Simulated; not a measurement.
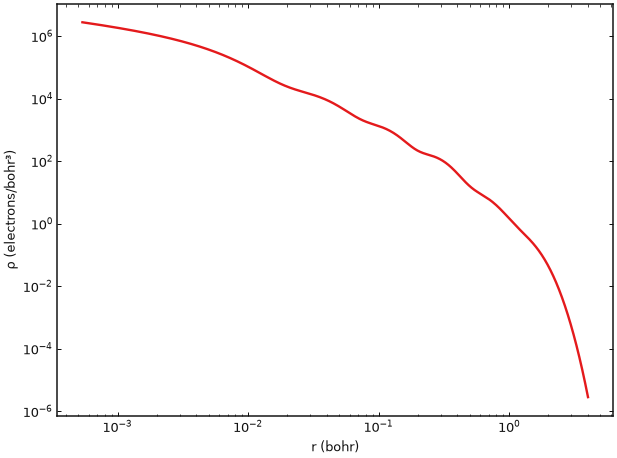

Np⁹⁺ (Z = 93, 84 electrons) in the configuration [Xe] 4f14 5d10 6s2 6p4 (high spin). Level of theory: scalar-relativistic Kohn-Sham, LDA (Slater exchange, Perdew-Wang correlation), spin-polarised, spherical densities, finite nucleus. Computed with the in-house radial solver.

```
Z 93
configuration [Hg] 6p4
relativity scalar-relativistic
functional lda,pw
spin polarised
nucleus finite rms 5.7436 fm
c 137.035999084
```

The plot shows the electron density ρ(r) on a logarithmic scale.

Describe it and give its main numbers.

The density falls from 2.8×10⁶ electrons/bohr³ at the inner end (r = 0.00054 bohr) to 0.001 at r = 2.86 bohr, a common measure of the size of an atom or ion. The steps in the slope mark the shells; the radial density has its minima at 0.017, 0.074 and 0.21 bohr.

Timing: the run behind this needed 0.26 s of wall time on one thread (processor not recorded).
